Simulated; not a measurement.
**Si2N: single-point calculation**

System: Si2N (3 atoms in the cell).
Method: DFT, PBE, plane waves, norm-conserving potentials, spin-orbit coupling.

The structure was made by a generator, so it may or may not be a known phase.

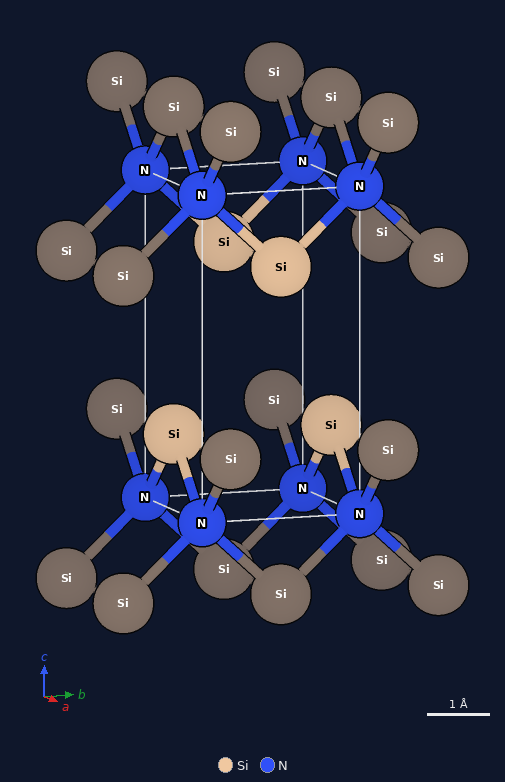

**Figure 1.** The structure as given in the input (ball-and-stick view of the cell of the calculation, seen slightly off an axis; neighbours outside the cell are drawn fainter). An atom can appear more than once, as a periodic image. Near neighbours in the periodic cell (some may lie outside the picture): Si has 2 N at 1.86 Å; N has 4 Si at 1.86 Å.

### Input
```yaml
crystal:
  lattice:
    - [2.7350278934, 0.0, 0.0]
    - [0.0, 2.7350278934, 0.0]
    - [0.0, 0.0, 5.4171829954]
  atoms:
    - { symbol: Si, position: [0.5, 0.0, 0.2323664285] }
    - { symbol: Si, position: [0.0, 0.5, 0.7676335715] }
    - { symbol: "N", position: [0.0, 0.0, 0.0] }
basis:
  ecutwfc: 420
kpoints:
  mp_grid: { grid: [16, 16, 10] }
hamiltonian:
  xc: pbe
  pseudopotentials: { kind: nc }
scf:
  occupations: { method: gaussian, width: 0.1 }
  max_iter: 75
output:
  forces: true
  eigenvalues: true
  stress: true
magnetization:
  spin_polarized: true
  spin_orbit: true
```

Run on 1 thread of Intel Xeon @ 2.50GHz (Skylake/Cascade Lake), 189 GiB of memory available, shared host.

Launch command:
```bash
dft run input.yaml --threads 1 --pin off --max-ram 2560MiB --backend cpu --events-out ev --progress --plain --runs-dir out
```

### Log
```
Error: 2 input errors — fix all and re-run
  1. inconsistent input (magnetization.spin_orbit, magnetization.noncollinear): true requires noncollinear: true — spin–orbit coupling acts on 2-spinor wavefunctions; set both flags
  2. inconsistent input (magnetization.spin_orbit, hamiltonian.pseudopotentials.kind): true requires a fully-relativistic hamiltonian.pseudopotentials.kind (nc_fr or paw_fr), or kind: all_electron without datasets and paw, which then solves Dirac's equation on LAPW. paw_fr resolves this project's PAW files (source: dft) by j as it reads them
```

### What the run reported

| quantity | value |
| --- | --- |
| outcome | refused by the program |
| space group (tolerance 0.01 Å) | P-4m2 (115) |

### What went wrong

A setting was made wrong on purpose: spin-orbit coupling on scalar files (`magnetization` and `hamiltonian.pseudopotentials`). The program refused the input: “2 input errors — fix all and re-run 1. inconsistent input (magnetization.spin_orbit, magnetization.noncollinear): true requires noncollinear: true — spin–orbit coupling acts on 2-spinor wavefunctions; set both flags 2 …”

Time and hardware: the run behind this (3 atoms in its input) lasted 0.07 s of wall time on one thread of Intel Xeon at 2.5 GHz (Skylake/Cascade Lake). The machine was shared, and the program was a development build.
